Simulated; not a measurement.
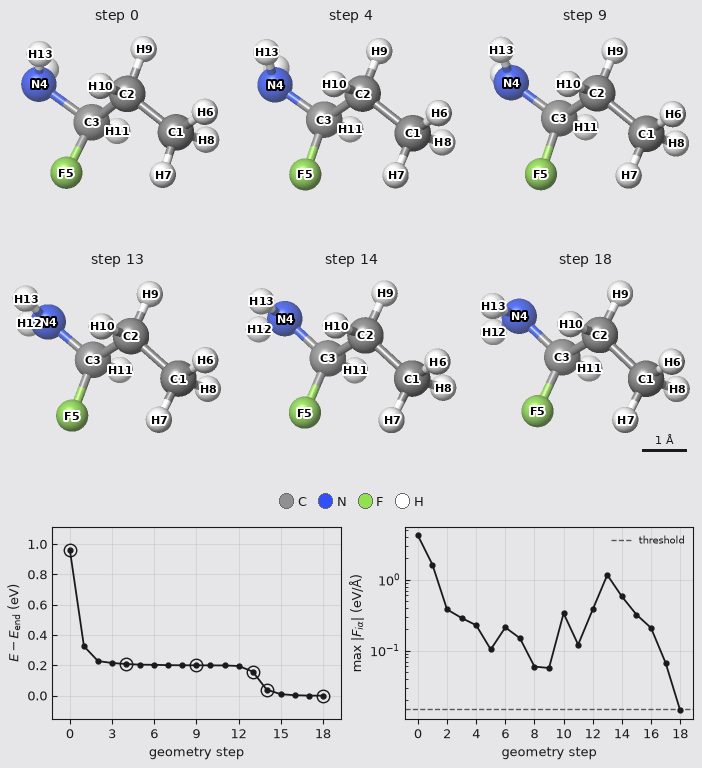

Frames of a relaxation of C₃H₈FN, marked on the history of the run. Style: ball-and-stick. Shown from a free direction.

The run was meant to prepare an end point of a later path (inversion) calculation, from a guessed geometry; whether the relaxed structure still is that end point isn't judged here.

All numbers below come from RKS r2SCAN-D4/def2-SVP. Settings: no spin polarisation; force threshold 0.015 eV/Å; at most 40 steps.

### Describe the path.

The atom that moves furthest after the best rigid fit is H12 (0.64 Å). By element the largest moves are H 0.64 Å, N 0.41 Å, C 0.22 Å, F 0.17 Å. Among the contacts that change: C3–N4 1.523 → 1.411 Å, N4–H13 0.923 → 1.020 Å, C1–C2 1.463 → 1.522 Å, C1–H6 1.158 → 1.100 Å. Among the angles between lasting bonds that change: N4–C3–F5 102.5° → 112.1°, C3–N4–H12 104.8° → 111.4°, F5–C3–H11 110.8° → 104.8°. Over 18 geometry steps the energy falls by 0.961 eV. Largest force component: 4.2 eV/Å at the start, 0.014 eV/Å at the end. From step 0 to 4: H13 moves most (0.17 Å), energy −0.752 eV. From step 4 to 9: H12 moves most (0.22 Å), energy −0.009 eV. From step 9 to 13: H13 moves most (0.20 Å), energy −0.041 eV. From step 13 to 14: H12 moves most (0.20 Å), energy −0.119 eV. From step 14 to 18: H13 moves most (0.12 Å), energy −0.040 eV.

| step | E − E(0), eV | largest force component, eV/Å |
| --- | --- | --- |
| 0 | 0.0000 | 4.2208 |
| 1 | -0.6346 | 1.6294 |
| 2 | -0.7326 | 0.3813 |
| 3 | -0.7453 | 0.2888 |
| 4 | -0.7521 | 0.2281 |
| 5 | -0.7564 | 0.1038 |
| 6 | -0.7575 | 0.2125 |
| 7 | -0.7597 | 0.1500 |
| 8 | -0.7606 | 0.0595 |
| 9 | -0.7607 | 0.0568 |
| 10 | -0.7611 | 0.3360 |
| 11 | -0.7617 | 0.1214 |
| 12 | -0.7651 | 0.3806 |
| 13 | -0.8017 | 1.1709 |
| 14 | -0.9212 | 0.5808 |
| 15 | -0.9513 | 0.3223 |
| 16 | -0.9580 | 0.2094 |
| 17 | -0.9607 | 0.0673 |
| 18 | -0.9611 | 0.0144 |

Run time: the r2SCAN-D4/def2-SVP relaxation behind this (13 atoms in its input) took 40 s of wall time on 2 threads of Intel Xeon Platinum 8488C (Sapphire Rapids), with a peak memory of 0.19 GiB. The command was `dft run input.yaml --threads 2 --pin off --max-ram 3072MiB --backend cpu --events-out ev --progress --plain --runs-dir out`. The host was shared, so the time is rough. The program was a development build.
